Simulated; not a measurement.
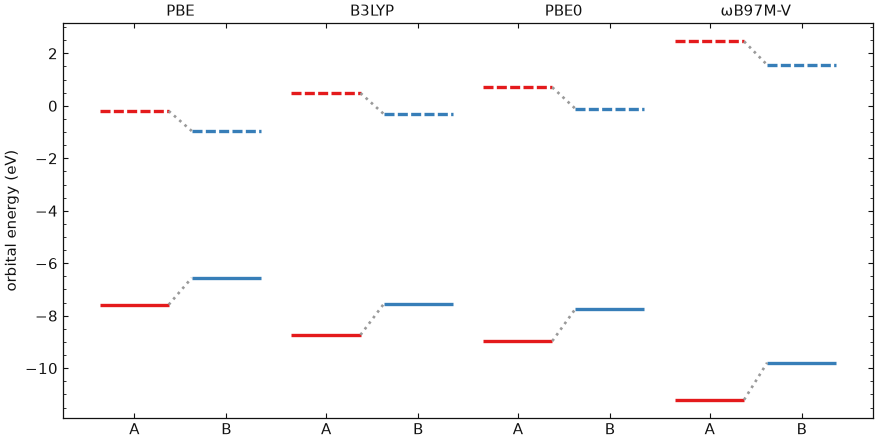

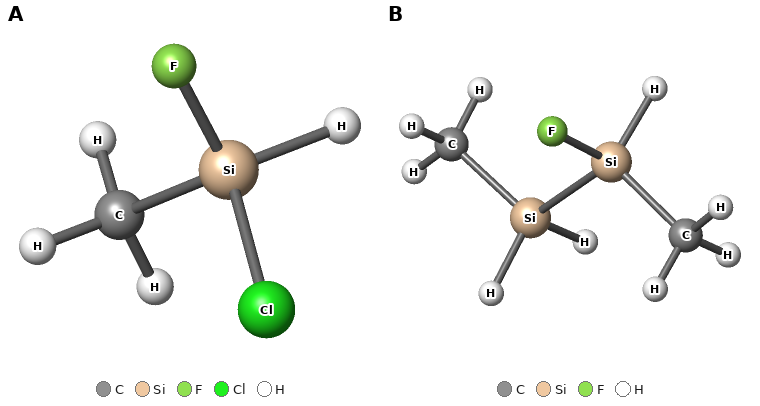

One change: A, CH₄ClFSi (SMILES C[Si@@H](F)Cl), becomes B, C₂H₉FSi₂ (SMILES C[SiH2][Si@H](C)F). Cl on Si is replaced by CH₅Si (bound through Si). HOMO (solid) and LUMO (dashed) computed in def2-TZVPP at PBE0-D4/def2-TZVP geometries, both minima by their frequencies, gas phase. Empty levels above zero depend strongly on the basis.

> What does the change do to HOMO and LUMO?

PBE: the HOMO rises by 1.02 eV, the LUMO falls by 0.76 eV, and the separation goes from 7.38 to 5.60 eV. B3LYP: the HOMO rises by 1.17 eV, the LUMO falls by 0.79 eV, and the separation goes from 9.22 to 7.26 eV. PBE0: the HOMO rises by 1.22 eV, the LUMO falls by 0.82 eV, and the separation goes from 9.67 to 7.63 eV. ωB97M-V: the HOMO rises by 1.41 eV, the LUMO falls by 0.89 eV, and the separation goes from 13.66 to 11.36 eV.

> Do the functionals agree on the effect?

They agree on the direction for both levels; the HOMO shift lies between 1.02 and 1.41 eV and the LUMO shift between −0.89 and −0.76 eV, while the separations themselves differ by up to 6.3 eV between functionals.

Known limits of this run: one conformer of each flexible molecule.
